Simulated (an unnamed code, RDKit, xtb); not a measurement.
# C4H7FO2: which of the isomers drawn lies lowest?

Which of a sample of isomers of C4H7FO2 is the most stable in the gas at 298.15 K, and what are its properties? The sample is small against all isomers, and the most stable one of this formula need not be in it.

The funnel: GFN2-xTB relaxations, single points with a density functional, relaxations at B3LYP-D3(BJ)/def2-SVP, harmonic vibrations (at GFN2-xTB), and a last energy at a higher level. All values are calculated.

## (1) Candidates

Isomers were taken from a list of plausible structures; this is a sample, not all of them. That gives 14 candidates.

| label | SMILES | spin |
| --- | --- | --- |
| c110 | O=CC[C@H](F)CO | singlet |
| c159 | OCC[C@@H]1O[C@H]1F | singlet |
| c180 | COC(=O)CCF | singlet |
| c221 | CCC(=O)OCF | singlet |
| c232 | CO/C=C(/F)OC | singlet |
| c257 | FCC1OCCO1 | singlet |
| c290 | C=C(OC)OCF | singlet |
| c299 | C=C(F)OCCO | singlet |
| c301 | C[C@@H]1OCO[C@H]1F | singlet |
| c464 | COC(=CF)OC | singlet |
| c639 | FC1OCCCO1 | singlet |
| c656 | CC[C@H](F)OC=O | singlet |
| c677 | CC(C)(F)OC=O | singlet |
| c913 | C=CO[C@H](F)CO | singlet |

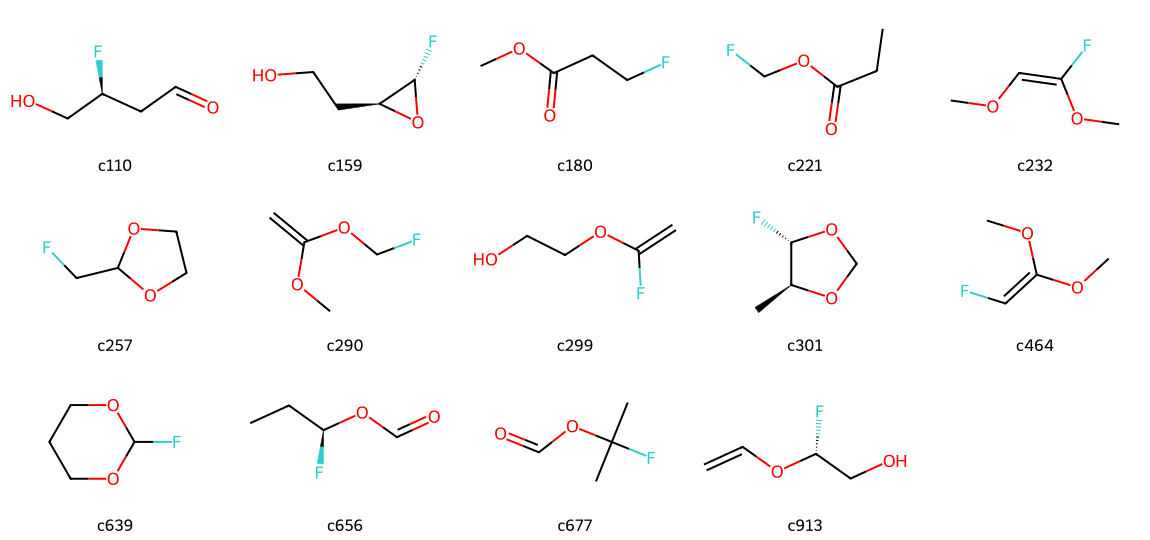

Structural formulas of the candidates.

Candidates are built by distance geometry, with a force field where one applies, in up to four conformers (letters a to d).

## (2) Cheap relaxation of all starts

All 43 starts are relaxed the same way. One of them, c257b (taken from a list of plausible isomers, embedded by distance geometry and MMFF94), in full:

start.xyz

```xyz
14
c257b
C     -0.870846    -0.669562     1.036493
C     -0.530803    -0.673171    -0.475918
C      0.732203     0.968226    -1.382657
C     -0.628241     0.807721    -2.121245
F     -0.339081    -1.809263     1.665232
O      0.842086    -0.247471    -0.611354
O     -1.415230     0.185783    -1.176126
H     -1.951907    -0.696604     1.201922
H     -0.443586     0.178223     1.542763
H     -0.604043    -1.691178    -0.812645
H      1.623509     1.105217    -2.026675
H      0.723370     1.787326    -0.663519
H     -0.470076     0.187944    -2.971455
H     -1.013483     1.749315    -2.393925
```

The run is started by

```console
$ xtb start.xyz --gfn 2 --opt
```

Output, shortened:

```text
* xtb version 6.7.1
[...]
          :  # basis functions                  35          :
[...]
          :  # electrons                        42          :
[...]
          :  Hamiltonian                  GFN2-xTB          :
[...]
          :  net charge                          0          :
          :  unpaired electrons                  0          :
[...]
   *** convergence criteria satisfied after 10 iterations ***
[...]
   *** GEOMETRY OPTIMIZATION CONVERGED AFTER 22 ITERATIONS ***
[...]
   *** convergence criteria satisfied after 3 iterations ***
[...]
         ::                     SUMMARY                     ::
         :::::::::::::::::::::::::::::::::::::::::::::::::::::
         :: total energy             -24.994834905105 Eh    ::
         :: gradient norm              0.000293394165 Eh/a0 ::
         :: HOMO-LUMO gap             10.609462218380 eV    ::
         ::.................................................::
         :: SCC energy               -25.171502579779 Eh    ::
         :: -> isotropic ES            0.051579941063 Eh    ::
         :: -> anisotropic ES          0.000459199280 Eh    ::
         :: -> anisotropic XC         -0.005608944730 Eh    ::
         :: -> dispersion             -0.007762852064 Eh    ::
         :: repulsion energy           0.176667674674 Eh    ::
         :: add. restraining           0.000000000000 Eh    ::
         :: total charge               0.000000000000 e     ::
         :::::::::::::::::::::::::::::::::::::::::::::::::::::
[...]
        21        2.0000           -0.4165276             -11.3343 (HOMO)
        22                         -0.0266370              -0.7248 (LUMO)
[...]
     #   Z          covCN         q      C6AA      α(0)
     1   6          3.605     0.086    19.666     6.409
     2   6          3.740     0.243    16.922     5.869
     3   6          3.759     0.074    19.395     6.278
     4   6          3.734     0.074    19.432     6.291
     5   9          0.784    -0.243    11.688     4.038
     6   8          1.705    -0.313    19.220     5.919
     7   8          1.703    -0.332    19.557     5.971
     8   1          0.924     0.074     2.041     2.234
     9   1          0.924     0.068     2.104     2.269
    10   1          0.923     0.061     2.190     2.314
    11   1          0.925     0.065     2.143     2.290
    12   1          0.923     0.038     2.482     2.464
    13   1          0.924     0.049     2.332     2.388
    14   1          0.924     0.057     2.237     2.339
[...]
     #   Z sym  total        # sym  WBO       # sym  WBO       # sym  WBO
 ---------------------------------------------------------------------------
     1   6      3.901 --     9      0.968     8      0.967     2      0.964
                             5      0.948
     2   6      3.929 --     6      0.989     7      0.970     1      0.964
                            10      0.949
     3   6      3.949 --     4      0.992     6      0.978    11      0.972
                            12      0.970
     4   6      3.947 --     3      0.992     7      0.974    14      0.972
                            13      0.971
     5   9      1.008 --     1      0.948
     6   8      2.087 --     2      0.989     3      0.978
     7   8      2.063 --     4      0.974     2      0.970
     8   1      0.995 --     1      0.967
     9   1      0.995 --     1      0.968
[...]
molecular dipole:
                 x           y           z       tot (Debye)
 q only:       -0.041       1.066      -0.604
   full:       -0.059       1.227      -0.652       3.536
molecular quadrupole (traceless):
[...]
          | TOTAL ENERGY              -24.994834905105 Eh   |
          | GRADIENT NORM               0.000293394165 Eh/α |
          | HOMO-LUMO GAP              10.609462218380 eV   |
           -------------------------------------------------
[...]
```

## (3) The minima found

43 of the 43 relaxations converged; 2 ended on a minimum already found. 41 distinct structures remain, the lowest 22 here:

| label | start | SMILES after | spin | energy (kcal/mol) |
| --- | --- | --- | --- | --- |
| c639a | drawn | FC1OCCCO1 | singlet | 0.0 |
| c301a | drawn | C[C@@H]1OCO[C@H]1F | singlet | 3.5 |
| c677a | drawn | CC(C)(F)OC=O | singlet | 3.5 |
| c221c | drawn | CCC(=O)OCF | singlet | 3.7 |
| c677b | drawn | CC(C)(F)OC=O | singlet | 3.9 |
| c221d | drawn | CCC(=O)OCF | singlet | 3.9 |
| c221a | drawn | CCC(=O)OCF | singlet | 5.4 |
| c221b | drawn | CCC(=O)OCF | singlet | 5.6 |
| c180a | drawn | COC(=O)CCF | singlet | 5.8 |
| c180b | drawn | COC(=O)CCF | singlet | 6.2 |
| c180c | drawn | COC(=O)CCF | singlet | 6.9 |
| c656c | drawn | CC[C@H](F)OC=O | singlet | 7.0 |
| c656a | drawn | CC[C@H](F)OC=O | singlet | 7.3 |
| c656b | drawn | CC[C@H](F)OC=O | singlet | 7.8 |
| c257b | drawn | FCC1OCCO1 | singlet | 12.5 |
| c257a | drawn | FCC1OCCO1 | singlet | 12.8 |
| c290c | drawn | C=C(OC)OCF | singlet | 27.4 |
| c110b | drawn | O=CC[C@H](F)CO | singlet | 28.9 |
| c159b | drawn | OCC[C@@H]1O[C@H]1F | singlet | 29.9 |
| c159a | drawn | OCC[C@@H]1O[C@H]1F | singlet | 30.0 |
| c290a | drawn | C=C(OC)OCF | singlet | 30.1 |
| c159d | drawn | OCC[C@@H]1O[C@H]1F | singlet | 30.2 |

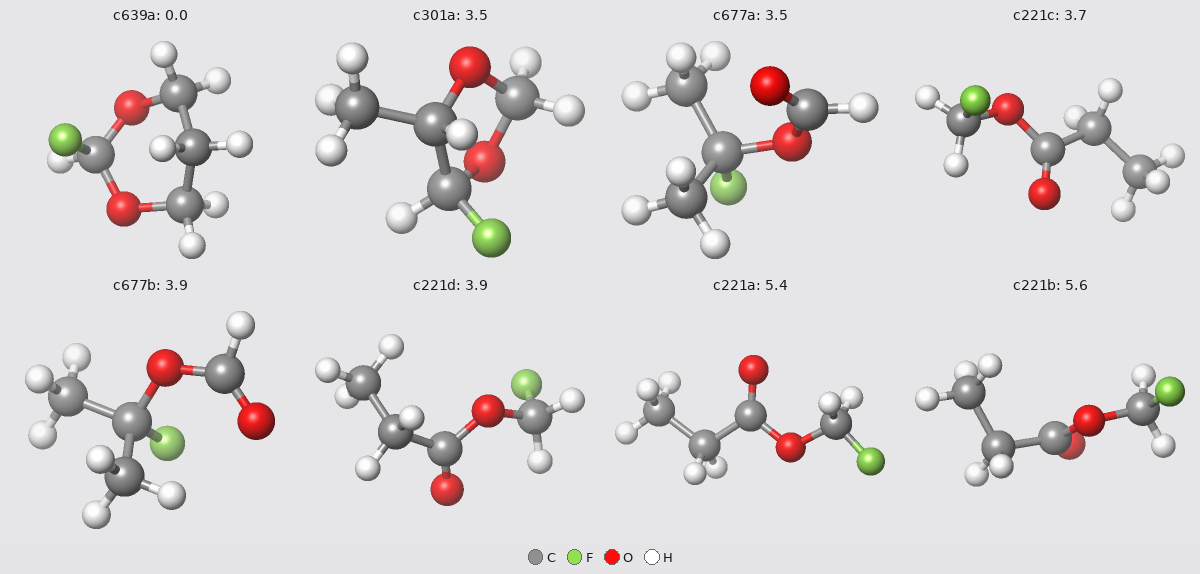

The 8 lowest minima that did not fall apart, with their GFN2-xTB energies in kcal/mol.

## (4) Second filter: single points

A choice of the minima (the low ones first, few conformers of a pattern, up to a cap) and the lowest that fell apart get a single point at r2SCAN-D4/def2-SVP on the tight-binding geometry, and one at HF/STO-3G for comparison. The lowest singlets are also tried as triplets at the same geometry (label ending in t). Within 30 kcal/mol but not screened, among others: c221a, c221b, c180c, c656b. The first, c639a:

input.yaml

```yaml
crystal:
  periodic: [false, false, false]
  atoms:
    - {symbol: C, position_ang: [0.408350, -0.577900, 1.437893]}
    - {symbol: C, position_ang: [0.172933, -0.955700, -0.867299]}
    - {symbol: C, position_ang: [0.469497, 0.536607, -0.932293]}
    - {symbol: C, position_ang: [-0.365458, 1.224540, 0.148454]}
    - {symbol: F, position_ang: [1.663797, 0.024018, 1.604854]}
    - {symbol: O, position_ang: [0.493191, -1.482982, 0.423780]}
    - {symbol: O, position_ang: [-0.531805, 0.386628, 1.303578]}
    - {symbol: H, position_ang: [0.221658, -1.119370, 2.375403]}
    - {symbol: H, position_ang: [-0.892523, -1.138088, -1.061212]}
    - {symbol: H, position_ang: [0.772754, -1.525758, -1.578584]}
    - {symbol: H, position_ang: [0.217178, 0.932848, -1.914222]}
    - {symbol: H, position_ang: [1.533356, 0.697246, -0.749427]}
    - {symbol: H, position_ang: [-1.380592, 1.425627, -0.203269]}
    - {symbol: H, position_ang: [0.098851, 2.163760, 0.467988]}
basis:
  gaussian:
    orbitals: def2-SVP
scf:
  lower_state_search: "off"
hamiltonian:
  xc: {name: r2SCAN}
  dispersion: d4
```

The run is started by

```console
$ dft run input.yaml --threads 4 --pin off --max-ram 7830MiB --events-out events.jsonl --progress --plain --runs-dir runs
```

Output, shortened:

```text
Warning: RAYON_NUM_THREADS=4 ignored (pool sized by the plan → 4); use --threads N
Functional definition: r2SCAN
  name "r2SCAN"
[...]
1472 factors; their error is unknown
[...]
mean field -11058.71894434 eV, -406.4004253356 hartree, gradient 5.9e-6 eV, S^2 0.000000; 0 other end points of the search recorded, 0 dependent functions left out
reference -11058.71895393 eV, -406.4004256879 hartree; 28, 28 occupied and 105, 105 virtual orbitals, 1472 factors
Total energy: -11058.79587436 eV, -406.4032524615 hartree
Checks for a lower state left out: stability, starts, cluster_reference, orbital_swaps, neighbouring_geometries, increment
```

Wall time 1.7 s (4 threads of Arm Neoverse V1, shared host); peak memory 0.17 GiB.

Relative energies in kcal/mol, each column from its lowest structure that stays in one piece:

| label | SMILES | spin | GFN2-xTB | HF/STO-3G | r2SCAN-D4/def2-SVP |
| --- | --- | --- | --- | --- | --- |
| c677a | CC(C)(F)OC=O | singlet | 3.5 | 21.5 | 0.0 |
| c677b | CC(C)(F)OC=O | singlet | 3.9 | 19.9 | 0.8 |
| c221c | CCC(=O)OCF | singlet | 3.7 | 18.8 | 2.9 |
| c221d | CCC(=O)OCF | singlet | 3.9 | 19.3 | 4.3 |
| c656a | CC[C@H](F)OC=O | singlet | 7.3 | 22.1 | 4.7 |
| c656c | CC[C@H](F)OC=O | singlet | 7.0 | 22.4 | 4.9 |
| c180a | COC(=O)CCF | singlet | 5.8 | 24.9 | 8.7 |
| c180b | COC(=O)CCF | singlet | 6.2 | 25.7 | 9.0 |
| c639a | FC1OCCCO1 | singlet | 0.0 | 3.0 | 16.4 |
| c301a | C[C@@H]1OCO[C@H]1F | singlet | 3.5 | 0.0 | 19.2 |
| c110b | O=CC[C@H](F)CO | singlet | 28.9 | 46.5 | 26.4 |
| c257a | FCC1OCCO1 | singlet | 12.8 | 8.1 | 32.3 |
| c257b | FCC1OCCO1 | singlet | 12.5 | 9.6 | 34.5 |
| c290c | C=C(OC)OCF | singlet | 27.4 | 48.8 | 41.1 |
| c159b | OCC[C@@H]1O[C@H]1F | singlet | 29.9 | 49.2 | 44.6 |
| c677at | CC(C)(F)OC=O | triplet | – | – | 121.3 |
| c221ct | CCC(=O)OCF | triplet | – | – | 125.5 |

Measured from c677a, GFN2-xTB misplaces c257b by 26 kcal/mol against r2SCAN-D4/def2-SVP, so minima dropped on its energies alone could hide the lowest isomer.

## (5) Third filter: density-functional geometries

6 candidates are relaxed at B3LYP-D3(BJ)/def2-SVP (chosen among the lowest in one piece, one conformer a pattern). The first, c677a:

input.yaml

```yaml
crystal:
  periodic: [false, false, false]
  atoms:
    - {symbol: C, position_ang: [0.183097, -1.423118, -0.249767]}
    - {symbol: C, position_ang: [-0.416060, -0.096532, 0.193490]}
    - {symbol: C, position_ang: [-0.499438, 0.937829, -0.919043]}
    - {symbol: C, position_ang: [1.516027, 0.773897, 1.298476]}
    - {symbol: F, position_ang: [-1.687656, -0.331391, 0.664313]}
    - {symbol: O, position_ang: [0.245088, 0.423748, 1.352289]}
    - {symbol: O, position_ang: [2.252952, 0.717165, 0.359791]}
    - {symbol: H, position_ang: [0.214346, -2.109204, 0.593971]}
    - {symbol: H, position_ang: [1.188112, -1.265268, -0.629081]}
    - {symbol: H, position_ang: [-0.440679, -1.849642, -1.030384]}
    - {symbol: H, position_ang: [0.493044, 1.138112, -1.311184]}
    - {symbol: H, position_ang: [-1.136307, 0.555399, -1.711969]}
    - {symbol: H, position_ang: [-0.931130, 1.857535, -0.529896]}
    - {symbol: H, position_ang: [1.807711, 1.142820, 2.295811]}
basis:
  gaussian: {orbitals: def2-SVP}
hamiltonian: {xc: {name: B3LYP}, dispersion: d3bj}
scf: {lower_state_search: "off"}
relax: {f_tol: 0.006}
```

The run is started by

```console
$ dft run input.yaml --threads 4 --pin off --max-ram 7830MiB --events-out events.jsonl --progress --plain --runs-dir runs
```

Output, shortened:

```text
Warning: RAYON_NUM_THREADS=4 ignored (pool sized by the plan → 4); use --threads N
[...]
Functional definition: B3LYP
  name "B3LYP"
[...]
1472 factors; integrals over basis functions are off by at most 3.3e-4 eV
[...]
mean field -11065.16763086 eV, -406.6374101941 hartree, gradient 1.8e-6 eV, S^2 0.000000; 0 other end points of the search recorded, 0 dependent functions left out
[...]
reference -11065.16786044 eV, -406.6374186310 hartree; 28, 28 occupied and 105, 105 virtual orbitals, 1472 factors
relax step   1: F+E_penalty+E_count = -11065.66296337 eV  Δ(F+E_penalty+E_count) = +0.000e0 eV  max|allowed force component| = 6.168e-1 eV/Å  Δτ_max = 0.0000 Å  (17 SCF iters, accepted)
[...]
relax step   3: F+E_penalty+E_count = -11065.69819159 eV  Δ(F+E_penalty+E_count) = -3.465e-3 eV  max|allowed force component| = 8.900e-2 eV/Å  Δτ_max = 0.0123 Å  (22 SCF iters, accepted)
[...]
Atom 5 at     0.251552     0.421132     1.340273 Å, force    -0.002478    -0.001420    -0.002132 eV/Å
Atom 6 at     2.279195     0.728212     0.359225 Å, force    -0.000718     0.000121     0.001147 eV/Å
Atom 7 at     0.183224    -2.115331     0.615271 Å, force     0.000308    -0.000304    -0.000201 eV/Å
Atom 8 at     1.202977    -1.293757    -0.612680 Å, force    -0.000297    -0.000075     0.000196 eV/Å
Atom 9 at    -0.439770    -1.870037    -1.042201 Å, force     0.000084     0.000362     0.000173 eV/Å
Atom 10 at     0.490500     1.174257    -1.312091 Å, force    -0.000386     0.000023     0.000112 eV/Å
Atom 11 at    -1.142294     0.563802    -1.732263 Å, force     0.000237    -0.000157     0.000334 eV/Å
Atom 12 at    -0.963782     1.856700    -0.510769 Å, force     0.000215     0.000325    -0.000360 eV/Å
Atom 13 at     1.827264     1.151039     2.310929 Å, force     0.000353     0.000170     0.000229 eV/Å
Dipole moment:    -0.032378    -0.031332    -0.077606 e Å
Checks for a lower state left out: stability, starts, cluster_reference, orbital_swaps, neighbouring_geometries, increment
```

Run time: 17 s. Hardware: 4 threads of Arm Neoverse V1, shared host; peak memory 0.34 GiB.

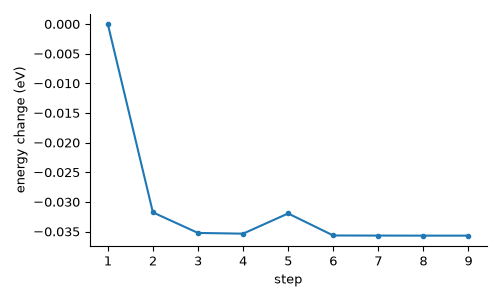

Energy along the run, all evaluated steps.

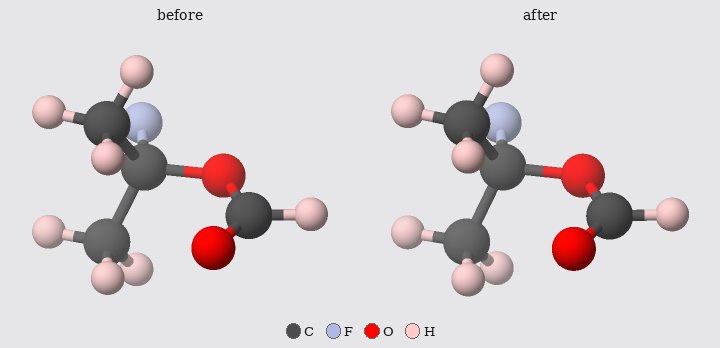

Before and after, at one scale.

After the run. Bond lengths: C1–C2 1.516 Å, C2–C3 1.516 Å, C2–F5 1.373 Å, C2–O6 1.445 Å, C4–O6 1.337 Å, C4–O7 1.202 Å, C1–H8 1.099 Å, C1–H9 1.097 Å, C1–H10 1.099 Å, C3–H11 1.097 Å, C3–H12 1.099 Å, C3–H13 1.099 Å, C4–H14 1.111 Å. Some angles: C1–C2–C3 115.4°, C1–C2–F5 108.3°, C1–C2–O6 110.9°, C3–C2–F5 108.3°, C3–C2–O6 110.9°, F5–C2–O6 102.2°, C2–O6–C4 121.6°, O6–C4–O7 127.1°, C2–C1–H8 109.2°, C2–C1–H9 110.6°.

## (6) Ranking at B3LYP-D3(BJ)/def2-SVP

| label | spin | r2SCAN-D4/def2-SVP (kcal/mol) | B3LYP-D3(BJ)/def2-SVP, relaxed (kcal/mol) | time |
| --- | --- | --- | --- | --- |
| c677a | singlet | 0.0 | 0.0 | 17 s |
| c221c | singlet | 2.9 | 2.2 | 26 s |
| c656a | singlet | 4.7 | 3.6 | 30 s |
| c180a | singlet | 8.7 | 7.5 | 15 s |
| c639a | singlet | 16.4 | 16.7 | 18 s |
| c301a | singlet | 19.2 | 19.4 | 9.9 s |

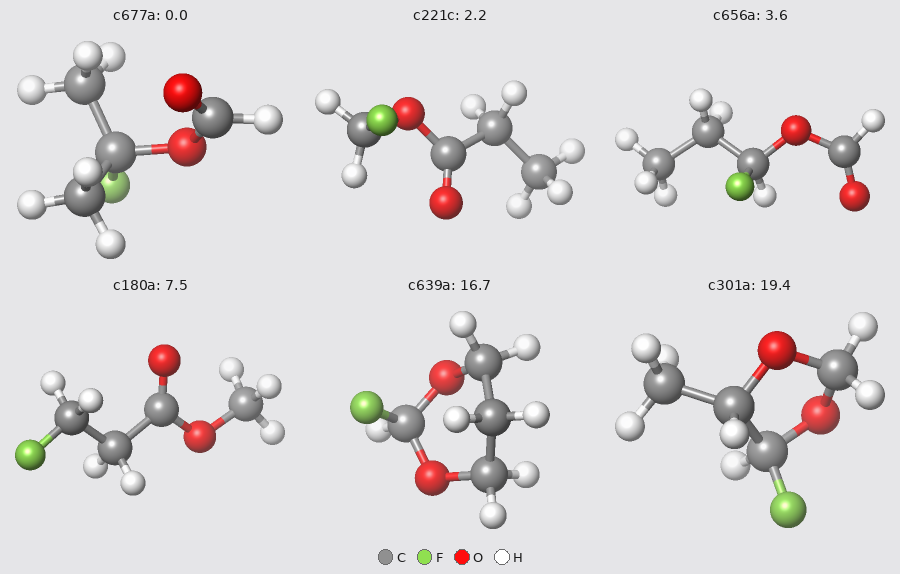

The relaxed structures, with energies at B3LYP-D3(BJ)/def2-SVP in kcal/mol.

## (7) Vibrations and thermal terms

The lowest few in one piece go on as finalists (c639a, c301a drop out). In this search the thermal terms come from GFN2-xTB at its own nearest minimum. The first, c677a:

start.xyz

```xyz
14
c677a
C      0.178484    -1.431812    -0.245818
C     -0.421119    -0.103815     0.173590
C     -0.507367     0.943713    -0.919219
C      1.538331     0.782160     1.303820
F     -1.688086    -0.334913     0.648751
O      0.251552     0.421132     1.340273
O      2.279195     0.728212     0.359225
H      0.183224    -2.115331     0.615271
H      1.202977    -1.293757    -0.612680
H     -0.439770    -1.870037    -1.042201
H      0.490500     1.174257    -1.312091
H     -1.142294     0.563802    -1.732263
H     -0.963782     1.856700    -0.510769
H      1.827264     1.151039     2.310929
```

The run is started by

```console
$ xtb start.xyz --gfn 2 --ohess tight
```

Output, shortened:

```text
* xtb version 6.7.1
[...]
          :  # basis functions                  35          :
[...]
          :  # electrons                        42          :
[...]
          :  Hamiltonian                  GFN2-xTB          :
[...]
          :  net charge                          0          :
          :  unpaired electrons                  0          :
[...]
   *** convergence criteria satisfied after 10 iterations ***
[...]
   *** GEOMETRY OPTIMIZATION CONVERGED AFTER 6 ITERATIONS ***
[...]
   *** convergence criteria satisfied after 3 iterations ***
[...]
         ::                     SUMMARY                     ::
         :::::::::::::::::::::::::::::::::::::::::::::::::::::
         :: total energy             -25.009129662301 Eh    ::
         :: gradient norm              0.000255865555 Eh/a0 ::
         :: HOMO-LUMO gap              5.026995356494 eV    ::
         ::.................................................::
         :: SCC energy               -25.226760874884 Eh    ::
         :: -> isotropic ES            0.055790755417 Eh    ::
         :: -> anisotropic ES          0.001116954357 Eh    ::
         :: -> anisotropic XC         -0.001928379758 Eh    ::
         :: -> dispersion             -0.008107810769 Eh    ::
         :: repulsion energy           0.217631212583 Eh    ::
         :: add. restraining           0.000000000000 Eh    ::
         :: total charge               0.000000000000 e     ::
         :::::::::::::::::::::::::::::::::::::::::::::::::::::
[...]
        21        2.0000           -0.4424391             -12.0394 (HOMO)
        22                         -0.2577004              -7.0124 (LUMO)
[...]
molecular dipole:
                 x           y           z       tot (Debye)
 q only:       -0.028      -0.120      -0.395
   full:       -0.003      -0.074      -0.258       0.683
molecular quadrupole (traceless):
[...]
          | TOTAL ENERGY              -25.009129662301 Eh   |
          | TOTAL ENTHALPY            -24.893496121312 Eh   |
          | TOTAL FREE ENERGY         -24.934061136359 Eh   |
          | GRADIENT NORM               0.000255889512 Eh/α |
[...]
```

## (8) Zero-point energy and free-energy terms

As xtb prints them, at 298.15 K, with its own treatment of low modes:

| label | SMILES | spin | lowest mode (cm⁻¹) | zero-point (kcal/mol) | G − E (kcal/mol) |
| --- | --- | --- | --- | --- | --- |
| c677a | CC(C)(F)OC=O | singlet | 87 | 67.0 | 47.1 |
| c221c | CCC(=O)OCF | singlet | 28 | 67.5 | 46.7 |
| c656a | CC[C@H](F)OC=O | singlet | 37 | 67.6 | 47.2 |
| c180a | COC(=O)CCF | singlet | 31 | 67.1 | 46.0 |

(Part 1 of 2 ends here.)
